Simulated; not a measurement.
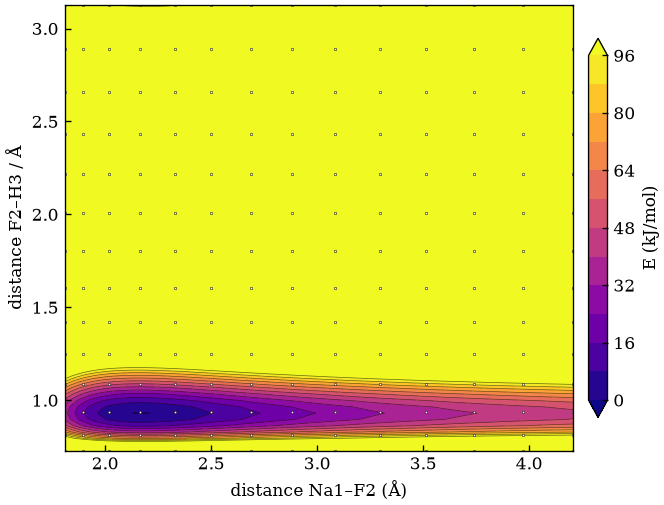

The system Na⁺ + FH. 
- First axis: distance Na1–F2. Second axis: distance F2–H3.
- Nothing is relaxed (the angle Na1–F2–H3 is fixed at 180 degrees).
- Grid: 14 × 14 points.
- All energies are given in kJ/mol relative to the lowest grid point.
- The restricted reference is unstable at some or all points, so the energies there are unreliable.
- The calculation used an electronic-structure code, RHF-CCSD(T), frozen core/def2-TZVPD.

Drawn: filled contours, dots at the grid points, one colour for all values above the top of the scale. Between grid points the surface is interpolated.

Q: Estimate the position of the minimum and the force constants in these coordinates.

A: The interpolated minimum is at distance Na1–F2 ≈ 2.165 Å, distance F2–H3 ≈ 0.928 Å. The curvatures there are about 2.7 eV/Å² and 56 eV/Å², with a cross term of about 0 eV/Å². Round the minimum the two coordinates are nearly uncoupled. (1 eV is 96.5 kJ/mol.)

The CCSD(T)/def2-TZVPD run behind this (3 atoms in its input) took 34 min (wall time) on one thread of Intel Xeon 6975P-C (Granite Rapids). The host was shared, and the program was a development build.
